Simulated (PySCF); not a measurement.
# C4H7ClSi: core binding energies at several levels of theory, part 2 of 4

PySCF 2.14.0. Atoms count from 0. Earlier steps stand in the parts before.

### Step 5. Core holes by ΔSCF: PBE0, X2C

What the job is given:

```
{"job": {"kind": "xps", "xc": "PBE0"}, "charge": 0, "multiplicity": 1}
Si    -1.834042     0.105743     0.277733
C      0.022635     0.210707     0.622734
C      0.825952     1.099328    -0.306401
C      1.530699     0.064092    -0.786269
Cl     2.746039    -0.092407    -1.979922
C      0.877706    -0.980620     0.068497
H     -2.470328    -0.926337     1.154514
H     -2.046737    -0.269254    -1.154087
H     -2.488083     1.424692     0.540038
H      0.192296     0.403990     1.697429
H      0.814624     2.171517    -0.507867
H      1.530966    -1.455589     0.816708
H      0.327110    -1.764915    -0.477764
```

Method: delta-SCF UKS PBE0, pcX-2 on the ionised atom, pcseg-1 elsewhere, spin-free X2C.

Log:

```text
ground state, core basis on atom 0 (Si), 169 functions
  cycle   1  E = -907.67305030  |g| = 2.79e-01
  cycle   2  E = -907.66543273  |g| = 3.39e-01
  cycle   3  E = -907.69204430  |g| = 8.21e-02
  cycle   4  E = -907.69369838  |g| = 2.81e-02
  cycle   5  E = -907.69389959  |g| = 7.34e-03
  cycle   6  E = -907.69391138  |g| = 1.71e-03
  cycle   7  E = -907.69391317  |g| = 4.36e-04
  E(ground) = -907.69401386 Eh
hole in Si 1s of atom 0
  cycle   1  E = -838.83897373  |g| = 4.38e+00
  cycle   2  E = -839.23930276  |g| = 1.89e+00
  cycle   3  E = -839.75050031  |g| = 5.51e-01
  cycle   4  E = -839.88337151  |g| = 2.55e-01
  cycle   5  E = -839.91401397  |g| = 1.10e-01
  cycle   6  E = -839.92004962  |g| = 1.60e-02
  cycle   7  E = -839.92014953  |g| = 7.43e-03
  cycle   8  E = -839.92017918  |g| = 1.82e-03
  cycle   9  E = -839.92018207  |g| = 3.72e-04
  E(ion) = -839.92028172 Eh   <S^2> = 0.7520   hole on atom = 1.000   binding energy = 1844.217 eV
hole in Si 2p of atom 0
  cycle   1  E = -903.44906565  |g| = 1.22e+00
  cycle   2  E = -903.48424691  |g| = 9.20e-01
  cycle   3  E = -903.75966068  |g| = 1.81e-01
  cycle   4  E = -903.77443715  |g| = 1.01e-01
  cycle   5  E = -903.77902537  |g| = 3.86e-02
  cycle   6  E = -903.77977707  |g| = 7.05e-03
  cycle   7  E = -903.77980253  |g| = 2.08e-03
  cycle   8  E = -903.77980634  |g| = 7.34e-04
  cycle   9  E = -903.77980678  |g| = 3.09e-04
  E(ion) = -903.77989541 Eh   <S^2> = 0.7532   hole on atom = 1.002   binding energy = 106.509 eV
  2p3/2 = 106.308 eV   2p1/2 = 106.923 eV
ground state, core basis on atom 1 (C), 158 functions
  cycle   1  E = -907.63061402  |g| = 6.07e-02
  cycle   2  E = -907.63054634  |g| = 2.68e-02
  cycle   3  E = -907.63056393  |g| = 2.55e-02
  cycle   4  E = -907.63073334  |g| = 4.13e-03
  cycle   5  E = -907.63073797  |g| = 8.39e-04
  cycle   6  E = -907.63073715  |g| = 1.12e-04
  E(ground) = -907.63089095 Eh
hole in C 1s of atom 1
  cycle   1  E = -896.38575368  |g| = 1.53e+00
  cycle   2  E = -895.66453826  |g| = 1.86e+00
  cycle   3  E = -896.91625475  |g| = 3.19e-01
  cycle   4  E = -896.94867377  |g| = 1.74e-01
  cycle   5  E = -896.96386227  |g| = 5.29e-02
  cycle   6  E = -896.96517374  |g| = 1.01e-02
  cycle   7  E = -896.96522738  |g| = 3.69e-03
  cycle   8  E = -896.96523730  |g| = 1.60e-03
  cycle   9  E = -896.96523992  |g| = 5.30e-04
  cycle  10  E = -896.96524141  |g| = 1.66e-04
  E(ion) = -896.96539646 Eh   <S^2> = 0.7651   hole on atom = 1.000   binding energy = 290.223 eV
ground state, core basis on atom 2 (C), 158 functions
  cycle   1  E = -907.63118971  |g| = 6.10e-02
  cycle   2  E = -907.63112990  |g| = 2.60e-02
  cycle   3  E = -907.63117210  |g| = 2.24e-02
  cycle   4  E = -907.63129389  |g| = 3.63e-03
  cycle   5  E = -907.63129556  |g| = 3.46e-04
  E(ground) = -907.63135797 Eh
hole in C 1s of atom 2
  cycle   1  E = -896.38835542  |g| = 1.53e+00
  cycle   2  E = -895.53587219  |g| = 1.92e+00
  cycle   3  E = -896.89990701  |g| = 3.68e-01
  cycle   4  E = -896.95337172  |g| = 1.78e-01
  cycle   5  E = -896.97068603  |g| = 6.06e-02
  cycle   6  E = -896.97232281  |g| = 1.37e-02
  cycle   7  E = -896.97245014  |g| = 5.72e-03
  cycle   8  E = -896.97248795  |g| = 3.13e-03
  cycle   9  E = -896.97250883  |g| = 1.63e-03
  cycle  10  E = -896.97251804  |g| = 7.04e-04
  cycle  11  E = -896.97251774  |g| = 2.08e-04
  E(ion) = -896.97259883 Eh   <S^2> = 0.7822   hole on atom = 1.000   binding energy = 290.040 eV
ground state, core basis on atom 3 (C), 158 functions
  cycle   1  E = -907.63333598  |g| = 6.30e-02
  cycle   2  E = -907.63295050  |g| = 4.77e-02
  cycle   3  E = -907.63319789  |g| = 3.53e-02
  cycle   4  E = -907.63350773  |g| = 2.10e-03
  cycle   5  E = -907.63350874  |g| = 3.76e-04
  E(ground) = -907.63346410 Eh
hole in C 1s of atom 3
  cycle   1  E = -896.34519338  |g| = 1.53e+00
  cycle   2  E = -895.30370647  |g| = 2.09e+00
  cycle   3  E = -896.86362040  |g| = 3.76e-01
  cycle   4  E = -896.91729855  |g| = 1.60e-01
  cycle   5  E = -896.92862501  |g| = 5.14e-02
  cycle   6  E = -896.93000319  |g| = 1.07e-02
  cycle   7  E = -896.93010615  |g| = 5.53e-03
  cycle   8  E = -896.93015736  |g| = 3.24e-03
  cycle   9  E = -896.93019316  |g| = 1.93e-03
  cycle  10  E = -896.93020137  |g| = 8.49e-04
  cycle  11  E = -896.93020206  |g| = 3.40e-04
  E(ion) = -896.93014369 Eh   <S^2> = 0.7902   hole on atom = 1.000   binding energy = 291.252 eV
ground state, core basis on atom 4 (Cl), 169 functions
  cycle   1  E = -907.81568871  |g| = 3.25e-01
  cycle   2  E = -907.81575809  |g| = 4.19e-02
  cycle   3  E = -907.81561830  |g| = 4.07e-02
  cycle   4  E = -907.81594331  |g| = 1.12e-02
  cycle   5  E = -907.81597037  |g| = 2.50e-03
  cycle   6  E = -907.81597303  |g| = 5.37e-04
  cycle   7  E = -907.81597284  |g| = 5.21e-05
  E(ground) = -907.81579979 Eh
hole in Cl 1s of atom 4
  cycle   1  E = -802.71707515  |g| = 5.51e+00
  cycle   2  E = -802.88077974  |g| = 2.22e+00
  cycle   3  E = -803.24125396  |g| = 1.16e+00
  cycle   4  E = -803.85124282  |g| = 4.70e-01
  cycle   5  E = -803.95473350  |g| = 1.71e-01
  cycle   6  E = -803.96705963  |g| = 4.66e-02
  cycle   7  E = -803.96813955  |g| = 1.07e-02
  cycle   8  E = -803.96819921  |g| = 1.49e-03
  cycle   9  E = -803.96820002  |g| = 5.44e-04
  cycle  10  E = -803.96820112  |g| = 2.03e-04
  E(ion) = -803.96798816 Eh   <S^2> = 0.7513   hole on atom = 1.000   binding energy = 2825.843 eV
hole in Cl 2p of atom 4
  cycle   1  E = -899.76755702  |g| = 1.65e+00
  cycle   2  E = -899.55293512  |g| = 1.37e+00
  cycle   3  E = -900.04378970  |g| = 5.78e-01
  cycle   4  E = -900.21649107  |g| = 1.85e-01
  cycle   5  E = -900.23097443  |g| = 6.86e-02
  cycle   6  E = -900.23312105  |g| = 2.17e-02
  cycle   7  E = -900.23336859  |g| = 2.26e-03
  cycle   8  E = -900.23337138  |g| = 9.88e-04
  cycle   9  E = -900.23337192  |g| = 3.23e-04
  E(ion) = -900.23317958 Eh   <S^2> = 0.7530   hole on atom = 1.001   binding energy = 206.334 eV
  2p3/2 = 205.635 eV   2p1/2 = 207.287 eV
ground state, core basis on atom 5 (C), 158 functions
  cycle   1  E = -907.62997889  |g| = 6.09e-02
  cycle   2  E = -907.62992560  |g| = 2.75e-02
  cycle   3  E = -907.62999528  |g| = 2.18e-02
  cycle   4  E = -907.63011668  |g| = 2.60e-03
  cycle   5  E = -907.63012100  |g| = 6.51e-04
  cycle   6  E = -907.63011986  |g| = 1.64e-04
  E(ground) = -907.63009489 Eh
hole in C 1s of atom 5
  cycle   1  E = -896.38075126  |g| = 1.52e+00
  cycle   2  E = -895.76084240  |g| = 1.80e+00
  cycle   3  E = -896.89807946  |g| = 3.28e-01
  cycle   4  E = -896.92539738  |g| = 2.14e-01
  cycle   5  E = -896.94702758  |g| = 4.47e-02
  cycle   6  E = -896.94797576  |g| = 1.07e-02
  cycle   7  E = -896.94804099  |g| = 3.87e-03
  cycle   8  E = -896.94805257  |g| = 1.61e-03
  cycle   9  E = -896.94805604  |g| = 5.92e-04
  cycle  10  E = -896.94805662  |g| = 2.78e-04
  E(ion) = -896.94810058 Eh   <S^2> = 0.7647   hole on atom = 1.000   binding energy = 290.672 eV
```

Wall time 78 s (1 thread of Arm Neoverse V1, shared host); peak memory 0.75 GiB.

The holes in one table. −ε is the ground-state orbital energy:

| hole | stands for | environment | ΔSCF (eV; 2p as the shell's mean) | −ε (eV) | ⟨S²⟩ |
| --- | --- | --- | --- | --- | --- |
| Si1s on Si0 | Si0 | silicon bonded to C, 3 H | 1844.22 | 1806.6 | 0.752 |
| Si2p on Si0 | Si0 | silicon bonded to C, 3 H | 106.51 | 99.5 | 0.753 |
| C1s on C1 | C1 | allylic sp3 CH bonded to Si | 290.22 | 279.0 | 0.765 |
| C1s on C2 | C2 | alkene CH | 290.04 | 279.0 | 0.782 |
| C1s on C3 | C3 | fully substituted alkene carbon bonded to Cl | 291.25 | 280.2 | 0.790 |
| Cl1s on Cl4 | Cl4 | chlorine bonded to C | 2825.84 | 2777.4 | 0.751 |
| Cl2p on Cl4 | Cl4 | chlorine bonded to C | 206.19 | 197.8 | 0.753 |
| C1s on C5 | C5 | allylic sp3 CH2 | 290.67 | 279.1 | 0.765 |

With the spin-orbit splitting: Si0 2p3/2 106.31, 2p1/2 106.92 eV; Cl4 2p3/2 205.63, 2p1/2 207.29 eV. The table gives each 2p level as the mean over the whole 2p shell (two parts 2p3/2, one part 2p1/2), which differs a little from the single hole in the log.

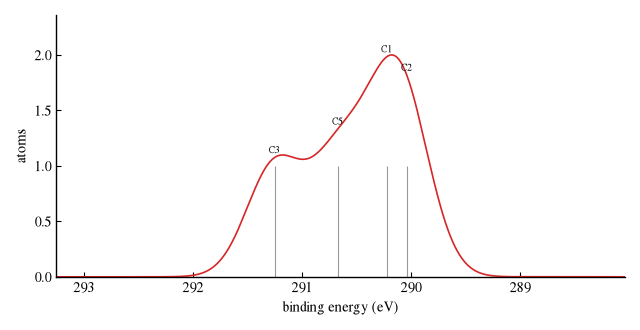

The C1s photoelectron lines, weighted by the number of atoms. Lines are broadened to a width of 0.60 eV (Gaussian).

### Step 6. Core holes by ΔSCF: PBE, X2C

Same as in step 5 but for these lines:

```diff
@@ -1,2 +1,2 @@
-{"job": {"kind": "xps", "xc": "PBE0"}, "charge": 0, "multiplicity": 1}
+{"job": {"kind": "xps", "xc": "PBE"}, "charge": 0, "multiplicity": 1}
 Si    -1.834042     0.105743     0.277733
```

With the program's defaults for keys left out, this is: delta-SCF UKS PBE, pcX-2 on the ionised atom, pcseg-1 elsewhere, spin-free X2C.

Log:

```text
ground state, core basis on atom 0 (Si), 169 functions
  cycle   1  E = -907.57303880  |g| = 4.01e-01
  cycle   2  E = -907.48745223  |g| = 6.92e-01
  cycle   3  E = -907.60980827  |g| = 1.63e-01
  cycle   4  E = -907.61677874  |g| = 6.44e-02
  cycle   5  E = -907.61782705  |g| = 1.98e-02
  cycle   6  E = -907.61792471  |g| = 5.08e-03
  cycle   7  E = -907.61793286  |g| = 1.74e-03
  cycle   8  E = -907.61793258  |g| = 2.72e-04
  E(ground) = -907.61803126 Eh
hole in Si 1s of atom 0
  cycle   1  E = -838.79567773  |g| = 4.42e+00
  cycle   2  E = -834.77797055  |g| = 3.26e+00
  cycle   3  E = -823.11057744  |g| = 4.00e+00
  cycle   4  E = -839.58571367  |g| = 6.77e-01
  cycle   5  E = -839.50659057  |g| = 8.50e-01
  cycle   6  E = -839.87096812  |g| = 1.63e-01
  cycle   7  E = -839.88345162  |g| = 7.35e-02
  cycle   8  E = -839.88581962  |g| = 3.05e-02
  cycle   9  E = -839.88631519  |g| = 9.01e-03
  cycle  10  E = -839.88635113  |g| = 4.85e-03
  cycle  11  E = -839.88636282  |g| = 7.31e-04
  cycle  12  E = -839.88636505  |g| = 1.78e-04
  E(ion) = -839.88646251 Eh   <S^2> = 0.7515   hole on atom = 1.000   binding energy = 1843.070 eV
hole in Si 2p of atom 0
  cycle   1  E = -903.38177637  |g| = 1.23e+00
  cycle   2  E = -901.77373421  |g| = 1.90e+00
  cycle   3  E = -903.46824204  |g| = 5.95e-01
  cycle   4  E = -903.66198524  |g| = 3.13e-01
  cycle   5  E = -903.68192155  |g| = 2.53e-01
  cycle   6  E = -903.71462895  |g| = 4.58e-02
  cycle   7  E = -903.71577573  |g| = 1.61e-02
  cycle   8  E = -903.71590548  |g| = 3.86e-03
  cycle   9  E = -903.71591346  |g| = 9.81e-04
  cycle  10  E = -903.71591494  |g| = 5.07e-04
  cycle  11  E = -903.71591513  |g| = 1.29e-04
  E(ion) = -903.71599876 Eh   <S^2> = 0.7520   hole on atom = 1.002   binding energy = 106.180 eV
  2p3/2 = 105.976 eV   2p1/2 = 106.599 eV
ground state, core basis on atom 1 (C), 158 functions
  cycle   1  E = -907.55279371  |g| = 7.59e-02
  cycle   2  E = -907.55241720  |g| = 4.50e-02
  cycle   3  E = -907.55218329  |g| = 5.40e-02
  cycle   4  E = -907.55292488  |g| = 1.59e-02
  cycle   5  E = -907.55299753  |g| = 3.13e-03
  cycle   6  E = -907.55299741  |g| = 4.18e-04
  E(ground) = -907.55316537 Eh
hole in C 1s of atom 1
  cycle   1  E = -896.32021067  |g| = 1.54e+00
  cycle   2  E = -894.28825093  |g| = 2.57e+00
  cycle   3  E = -896.73748199  |g| = 5.20e-01
  cycle   4  E = -896.71545458  |g| = 5.58e-01
  cycle   5  E = -896.89300490  |g| = 1.27e-01
  cycle   6  E = -896.89971038  |g| = 5.16e-02
  cycle   7  E = -896.90091795  |g| = 1.89e-02
  cycle   8  E = -896.90108694  |g| = 6.03e-03
  cycle   9  E = -896.90110517  |g| = 1.21e-03
  cycle  10  E = -896.90110662  |g| = 3.58e-04
  E(ion) = -896.90127909 Eh   <S^2> = 0.7620   hole on atom = 1.000   binding energy = 289.853 eV
ground state, core basis on atom 2 (C), 158 functions
  cycle   1  E = -907.55363255  |g| = 7.53e-02
  cycle   2  E = -907.55328906  |g| = 4.32e-02
  cycle   3  E = -907.55295503  |g| = 5.53e-02
  cycle   4  E = -907.55369503  |g| = 1.60e-02
  cycle   5  E = -907.55375906  |g| = 9.38e-04
  cycle   6  E = -907.55376113  |g| = 1.86e-04
  E(ground) = -907.55380602 Eh
hole in C 1s of atom 2
  cycle   1  E = -896.32683233  |g| = 1.54e+00
  cycle   2  E = -894.44542851  |g| = 2.46e+00
  cycle   3  E = -896.75324635  |g| = 5.15e-01
  cycle   4  E = -896.75011158  |g| = 5.34e-01
  cycle   5  E = -896.90245355  |g| = 1.35e-01
  cycle   6  E = -896.90918716  |g| = 5.92e-02
  cycle   7  E = -896.91095966  |g| = 1.77e-02
  cycle   8  E = -896.91114225  |g| = 5.01e-03
  cycle   9  E = -896.91115691  |g| = 1.33e-03
  cycle  10  E = -896.91115803  |g| = 4.44e-04
  E(ion) = -896.91123156 Eh   <S^2> = 0.7705   hole on atom = 1.000   binding energy = 289.599 eV
ground state, core basis on atom 3 (C), 158 functions
  cycle   1  E = -907.55522453  |g| = 7.77e-02
  cycle   2  E = -907.55384628  |g| = 7.94e-02
  cycle   3  E = -907.55420361  |g| = 6.91e-02
  cycle   4  E = -907.55542107  |g| = 1.03e-02
  cycle   5  E = -907.55545347  |g| = 9.33e-04
  cycle   6  E = -907.55545428  |g| = 2.94e-04
  E(ground) = -907.55536758 Eh
hole in C 1s of atom 3
  cycle   1  E = -896.28483875  |g| = 1.54e+00
  cycle   2  E = -891.75261921  |g| = 3.01e+00
  cycle   3  E = -896.26212396  |g| = 8.77e-01
  cycle   4  E = -896.60788409  |g| = 6.33e-01
  cycle   5  E = -896.83413459  |g| = 2.52e-01
  cycle   6  E = -896.86044126  |g| = 1.27e-01
  cycle   7  E = -896.86794334  |g| = 4.63e-02
  cycle   8  E = -896.86901327  |g| = 1.02e-02
  cycle   9  E = -896.86906172  |g| = 3.28e-03
  cycle  10  E = -896.86906816  |g| = 9.61e-04
  cycle  11  E = -896.86906850  |g| = 4.99e-04
  E(ion) = -896.86897059 Eh   <S^2> = 0.7740   hole on atom = 1.000   binding energy = 290.792 eV
ground state, core basis on atom 4 (Cl), 169 functions
  cycle   1  E = -907.74042857  |g| = 4.14e-01
  cycle   2  E = -907.74040992  |g| = 6.04e-02
  cycle   3  E = -907.73981790  |g| = 6.90e-02
  cycle   4  E = -907.74067861  |g| = 2.36e-02
  cycle   5  E = -907.74080755  |g| = 6.62e-03
  cycle   6  E = -907.74081832  |g| = 2.46e-03
  cycle   7  E = -907.74082094  |g| = 2.47e-04
  E(ground) = -907.74059020 Eh
hole in Cl 1s of atom 4
  cycle   1  E = -802.68712183  |g| = 5.56e+00
  cycle   2  E = -800.75341822  |g| = 2.85e+00
  cycle   3  E = -783.56075125  |g| = 3.51e+00
  cycle   4  E = -803.83084624  |g| = 3.99e-01
  cycle   5  E = -803.84024648  |g| = 4.39e-01
  cycle   6  E = -803.94138487  |g| = 1.15e-01
  cycle   7  E = -803.94669211  |g| = 5.59e-02
  cycle   8  E = -803.94825178  |g| = 1.84e-02
  cycle   9  E = -803.94842843  |g| = 3.53e-03
  cycle  10  E = -803.94843490  |g| = 1.98e-03
  cycle  11  E = -803.94843607  |g| = 6.85e-04
  cycle  12  E = -803.94843744  |g| = 1.46e-04
  E(ion) = -803.94816251 Eh   <S^2> = 0.7510   hole on atom = 1.000   binding energy = 2824.336 eV
hole in Cl 2p of atom 4
  cycle   1  E = -899.70467536  |g| = 1.67e+00
  cycle   2  E = -897.38937421  |g| = 2.04e+00
  cycle   3  E = -899.33371234  |g| = 1.07e+00
  cycle   4  E = -900.10784101  |g| = 3.30e-01
  cycle   5  E = -900.15438352  |g| = 2.01e-01
  cycle   6  E = -900.17089356  |g| = 8.17e-02
  cycle   7  E = -900.17447782  |g| = 1.76e-02
  cycle   8  E = -900.17463089  |g| = 4.81e-03
  cycle   9  E = -900.17464229  |g| = 1.71e-03
  cycle  10  E = -900.17464272  |g| = 3.73e-04
  E(ion) = -900.17439426 Eh   <S^2> = 0.7517   hole on atom = 1.001   binding energy = 205.887 eV
  2p3/2 = 205.148 eV   2p1/2 = 206.818 eV
ground state, core basis on atom 5 (C), 158 functions
  cycle   1  E = -907.55256224  |g| = 7.44e-02
  cycle   2  E = -907.55233400  |g| = 3.88e-02
  cycle   3  E = -907.55227608  |g| = 4.07e-02
  cycle   4  E = -907.55269055  |g| = 7.31e-03
  cycle   5  E = -907.55270519  |g| = 2.35e-03
  cycle   6  E = -907.55270624  |g| = 5.59e-04
  cycle   7  E = -907.55270754  |g| = 7.17e-05
  E(ground) = -907.55263492 Eh
hole in C 1s of atom 5
  cycle   1  E = -896.31664778  |g| = 1.53e+00
  cycle   2  E = -894.67400636  |g| = 2.39e+00
  cycle   3  E = -896.75691125  |g| = 4.98e-01
  cycle   4  E = -896.75115811  |g| = 5.16e-01
  cycle   5  E = -896.87697543  |g| = 1.24e-01
  cycle   6  E = -896.88334063  |g| = 5.97e-02
  cycle   7  E = -896.88538557  |g| = 1.20e-02
  cycle   8  E = -896.88546770  |g| = 3.36e-03
  cycle   9  E = -896.88547157  |g| = 1.22e-03
  cycle  10  E = -896.88547404  |g| = 3.64e-04
  E(ion) = -896.88548396 Eh   <S^2> = 0.7617   hole on atom = 1.000   binding energy = 290.268 eV
```

Wall time 40 s (1 thread of Arm Neoverse V1, shared host); peak memory 0.63 GiB.

The holes in one table. −ε is the ground-state orbital energy:

| hole | stands for | environment | ΔSCF (eV; 2p as the shell's mean) | −ε (eV) | ⟨S²⟩ |
| --- | --- | --- | --- | --- | --- |
| Si1s on Si0 | Si0 | silicon bonded to C, 3 H | 1843.07 | 1783.4 | 0.751 |
| Si2p on Si0 | Si0 | silicon bonded to C, 3 H | 106.18 | 94.0 | 0.752 |
| C1s on C1 | C1 | allylic sp3 CH bonded to Si | 289.85 | 269.8 | 0.762 |
| C1s on C2 | C2 | alkene CH | 289.60 | 269.6 | 0.771 |
| C1s on C3 | C3 | fully substituted alkene carbon bonded to Cl | 290.79 | 270.8 | 0.774 |
| Cl1s on Cl4 | Cl4 | chlorine bonded to C | 2824.34 | 2748.7 | 0.751 |
| Cl2p on Cl4 | Cl4 | chlorine bonded to C | 205.70 | 190.5 | 0.752 |
| C1s on C5 | C5 | allylic sp3 CH2 | 290.27 | 269.9 | 0.762 |

With the spin-orbit splitting: Si0 2p3/2 105.98, 2p1/2 106.60 eV; Cl4 2p3/2 205.15, 2p1/2 206.82 eV. The table gives each 2p level as the mean over the whole 2p shell (two parts 2p3/2, one part 2p1/2), which differs a little from the single hole in the log.

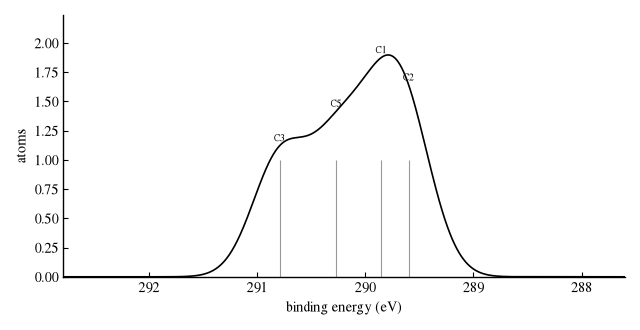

The C1s photoelectron lines, weighted by the number of atoms. Lines are broadened to a width of 0.60 eV (Gaussian).

(Continued in part 3 of 4.)
